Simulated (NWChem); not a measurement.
Run report: CH₅AlO, single-point calculation

System: CH₅AlO, SMILES [CH3][AlH][OH].
Method: r2SCAN/STO-3G, RKS, dispersion D3(BJ) (NWChem 7.3.0).

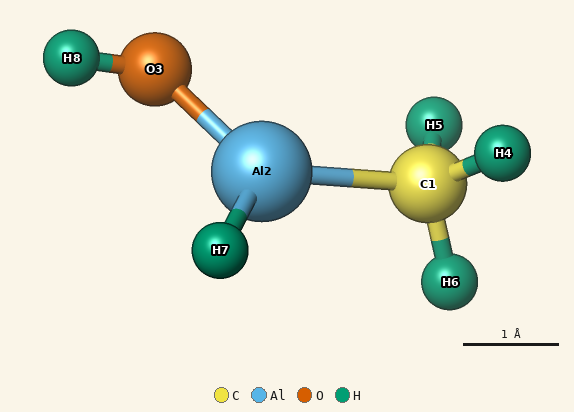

The structure as given in the input (ball-and-stick view, seen at a tilt; atoms are numbered from 1 in the order of the input). Sticks mark near contacts. Bond lengths as drawn: Al–C 1.94 Å, Al–H 1.59 Å, Al–O 1.70 Å, C–H 1.09 Å and H–O 0.96 Å.

### Input file
```
start m1
memory total 2200 mb

geometry units angstroms noautosym nocenter noautoz
C    -0.789420    0.989340   -0.063910
Al    0.568180   -0.387060   -0.232910
O     0.533080   -1.669260    0.883790
H    -0.336620    1.961640    0.156290
H    -1.502920    0.762540    0.731290
H    -1.347220    1.112140   -0.997810
H     1.705280   -0.387360   -1.343210
H     1.169680   -2.381960    0.866490
end

basis spherical bse
C library STO-3G
Al library STO-3G
O library STO-3G
H library STO-3G
end

dft
xc r2scan
disp vdw 4
grid fine
convergence energy 1e-08
iterations 100
mulliken
print low
end

task dft
```

Launch command:
```bash
nwchem m1.nw > m1.out
```

### Output
```
Northwest Computational Chemistry Package (NWChem) 7.3.0
             --------------------------------------------------------

           Job information
           ---------------

    nwchem branch   = 7.3.0
    use scalapack   = T
    input           = m1.nw
    prefix          = m1.
    data base       = ./m1.db
    status          = startup
    nproc           =        1

           Memory information
           ------------------

    heap     =     72089600 doubles =      550.0 Mbytes
    stack    =     72089597 doubles =      550.0 Mbytes
    global   =    144179200 doubles =     1100.0 Mbytes (distinct from heap & stack)
    total    =    288358397 doubles =     2200.0 Mbytes
    verify   = yes
    hardfail = no

           Directory information
           ---------------------

  0 permanent = .
  0 scratch   = .

                                NWChem Input Module
                                -------------------

 Scaling coordinates for geometry "geometry" by  1.889725989
 (inverse scale =  0.529177249)

                             Geometry "geometry" -> ""
                             -------------------------

 Output coordinates in angstroms (scale by  1.889725989 to convert to a.u.)

  No.       Tag          Charge          X              Y              Z
 ---- ---------------- ---------- -------------- -------------- --------------
    1 C                    6.0000    -0.78942000     0.98934000    -0.06391000
    2 Al                  13.0000     0.56818000    -0.38706000    -0.23291000
    3 O                    8.0000     0.53308000    -1.66926000     0.88379000
    4 H                    1.0000    -0.33662000     1.96164000     0.15629000
    5 H                    1.0000    -1.50292000     0.76254000     0.73129000
    6 H                    1.0000    -1.34722000     1.11214000    -0.99781000
    7 H                    1.0000     1.70528000    -0.38736000    -1.34321000
    8 H                    1.0000     1.16968000    -2.38196000     0.86649000

      Atomic Mass
      -----------

      C                 12.000000
      Al                26.981540
      O                 15.994910
      H                  1.007825

 Effective nuclear repulsion energy (a.u.)      98.9765267586

            Nuclear Dipole moment (a.u.)
            ----------------------------
        X                 Y               Z
 ---------------- ---------------- ----------------
    12.4772181958   -21.5104107773     5.8053894150

            XYZ format geometry
            -------------------
     8
 geometry
 C                    -0.78942000     0.98934000    -0.06391000
 Al                    0.56818000    -0.38706000    -0.23291000
 O                     0.53308000    -1.66926000     0.88379000
 H                    -0.33662000     1.96164000     0.15629000
 H                    -1.50292000     0.76254000     0.73129000
 H                    -1.34722000     1.11214000    -0.99781000
 H                     1.70528000    -0.38736000    -1.34321000
 H                     1.16968000    -2.38196000     0.86649000

 ==============================================================================
                                internuclear distances
 ------------------------------------------------------------------------------
       center one      |      center two      | atomic units |  angstroms
 ------------------------------------------------------------------------------
    2 Al               |   1 C                |     3.66729  |     1.94065
    3 O                |   2 Al               |     3.21381  |     1.70067
    4 H                |   1 C                |     2.06913  |     1.09494
    5 H                |   1 C                |     2.06393  |     1.09218
    6 H                |   1 C                |     2.06870  |     1.09471
    7 H                |   2 Al               |     3.00327  |     1.58926
    8 H                |   3 O                |     1.80615  |     0.95577
 ------------------------------------------------------------------------------
                         number of included internuclear distances:          7
 ==============================================================================

 ==============================================================================
                                 internuclear angles
 ------------------------------------------------------------------------------
        center 1       |       center 2       |       center 3       |  degrees
 ------------------------------------------------------------------------------
    2 Al               |   1 C                |   4 H                |   110.98
    2 Al               |   1 C                |   5 H                |   111.91
    2 Al               |   1 C                |   6 H                |   111.21
    4 H                |   1 C                |   5 H                |   107.95
    4 H                |   1 C                |   6 H                |   106.42
    5 H                |   1 C                |   6 H                |   108.15
    1 C                |   2 Al               |   3 O                |   117.59
    1 C                |   2 Al               |   7 H                |   124.16
    3 O                |   2 Al               |   7 H                |   118.25
    2 Al               |   3 O                |   8 H                |   122.45
 ------------------------------------------------------------------------------
                            number of included internuclear angles:         10
 ==============================================================================

                      Basis "ao basis" -> "" (spherical)
                      -----
  [basis functions not shown]

 Summary of "ao basis" -> "" (spherical)
 ------------------------------------------------------------------------------
       Tag                 Description            Shells   Functions and Types
 ---------------- ------------------------------  ------  ---------------------
 C                           STO-3G                  3        5   2s1p
 Al                          STO-3G                  5        9   3s2p
 O                           STO-3G                  3        5   2s1p
 H                           STO-3G                  1        1   1s

                                 NWChem DFT Module
                                 -----------------

  Caching 1-el integrals
   Time after variat. SCF:      0.1

     ---------------------------------------------
      Total Density - Mulliken Population Analysis
     ---------------------------------------------

    Atom       Charge   Shell Charges
 -----------   ------   -------------------------------------------------------
    1 C    6     6.46   1.99  1.38  3.08
    2 Al  13    11.76   2.00  1.98  5.78  1.04  0.95
    3 O    8     8.95   2.00  1.84  5.12
    4 H    1     0.95   0.95
    5 H    1     0.95   0.95
    6 H    1     0.95   0.95
    7 H    1     1.34   1.34
    8 H    1     0.65   0.65
   Time prior to 1st pass:      0.1

           Memory utilization after 1st SCF pass:
           Heap Space remaining (MW):       36.60            36604112
          Stack Space remaining (MW):       72.09            72089244

   convergence    iter        energy       DeltaE   RMS-Dens  Diis-err    time
 ---------------- ----- ----------------- --------- --------- ---------  ------
 d= 0,ls=0.0,diis     1   -354.1746055975 -4.53D+02  1.00D-01  4.64D-01     0.8
 d= 0,ls=0.0,diis     2   -353.6416708784  5.33D-01  7.35D-02  4.24D+00     1.3
 d= 0,ls=0.0,diis     3   -354.2677901862 -6.26D-01  5.31D-03  3.94D-03     1.8
 d= 0,ls=0.0,diis     4   -354.2685647841 -7.75D-04  1.86D-03  6.88D-04     2.3
 d= 0,ls=0.0,diis     5   -354.2687282976 -1.64D-04  3.75D-04  6.50D-05     2.8
  Resetting Diis
 d= 0,ls=0.0,diis     6   -354.2687396847 -1.14D-05  5.23D-05  6.60D-07     3.4
 d= 0,ls=0.0,diis     7   -354.2687398076 -1.23D-07  2.44D-05  6.35D-08     3.9
 d= 0,ls=0.0,diis     8   -354.2687398099 -2.33D-09  1.24D-05  5.53D-08     4.5
 d= 0,ls=0.0,diis     9   -354.2687398197 -9.78D-09  2.78D-06  3.46D-09     5.0

         Total DFT energy =     -354.268739819673
      One electron energy =     -689.463839458174
           Coulomb energy =      270.938007331514
    Exchange-Corr. energy =      -34.718388330168
 Nuclear repulsion energy =       98.976526758586

    Dispersion correction =       -0.001046121431

 Numeric. integr. density =       31.999999603759

     Total iterative time =      4.9s

     ---------------------------------------------
      Total Density - Mulliken Population Analysis
     ---------------------------------------------

    Atom       Charge   Shell Charges
 -----------   ------   -------------------------------------------------------
    1 C    6     6.46   1.99  1.28  3.19
    2 Al  13    12.16   2.00  1.98  5.79  1.01  1.38
    3 O    8     8.47   2.00  1.84  4.63
    4 H    1     0.95   0.95
    5 H    1     0.94   0.94
    6 H    1     0.95   0.95
    7 H    1     1.26   1.26
    8 H    1     0.82   0.82

     -------------------------------------------
      Total Density - Lowdin Population Analysis
     -------------------------------------------

    Atom       Charge   Shell Charges
 -----------   ------   -------------------------------------------------------
    1 C    6     6.34   1.98  1.09  3.26
    2 Al  13    12.29   2.00  1.96  5.70  1.01  1.62
    3 O    8     8.34   2.00  1.69  4.65
    4 H    1     0.97   0.97
    5 H    1     0.97   0.97
    6 H    1     0.97   0.97
    7 H    1     1.24   1.24
    8 H    1     0.87   0.87

 Task  times  cpu:        5.0s     wall:        5.0s
 Total times  cpu:        5.0s     wall:        5.0s
```

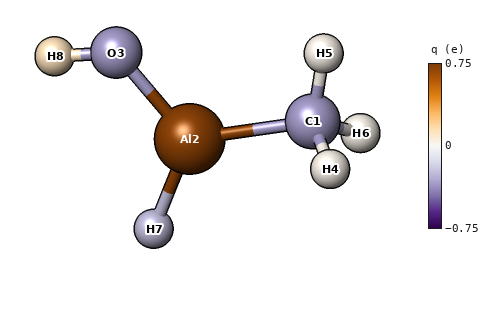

Löwdin charges, as the colour of each atom (ball-and-stick view, seen at a tilt; atoms are numbered from 1 in the order of the input). By element: C −0.34, Al +0.71, O −0.34 and H −0.24 to +0.13 e.

### Summary

```csv
quantity,value
outcome,converged
total energy,−354.268740 hartree
dispersion energy,−0.001046 hartree
hardware,"1 thread of Intel Xeon @ 2.50GHz (Skylake/Cascade Lake), 16 GiB of memory available, shared host"
wall time,5.7 s
peak memory,0.12 GiB
```
